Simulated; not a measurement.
# Rb on the Ru(0001) surface

Rb atoms on one face of a Ru(0001) slab of four planes, one for every four atoms of the outermost plane. The atoms were relaxed with PBE. Deeper planes are drawn paler.

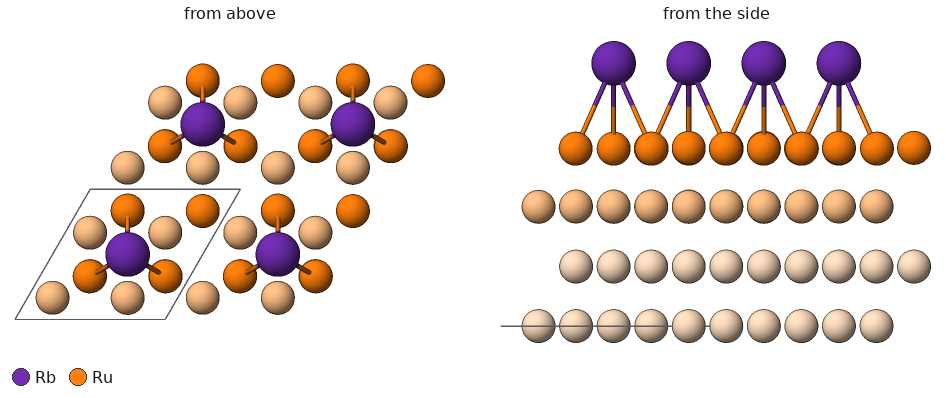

Each Rb sits in a hollow between three atoms, 3.06 Å above the outermost plane of Ru, with Rb–Ru distances of 3.45 Å. No atom of the second plane lies below it, which makes it the fcc hollow. Whether another site would be lower in energy isn't told by this run.

The run (relaxation of atoms and DOS, PBE, RbRu16, 17 atoms, k-mesh 7×7×1, cutoff 420 eV) took 3.3 min on 4 threads of Arm Neoverse V1, shared host.
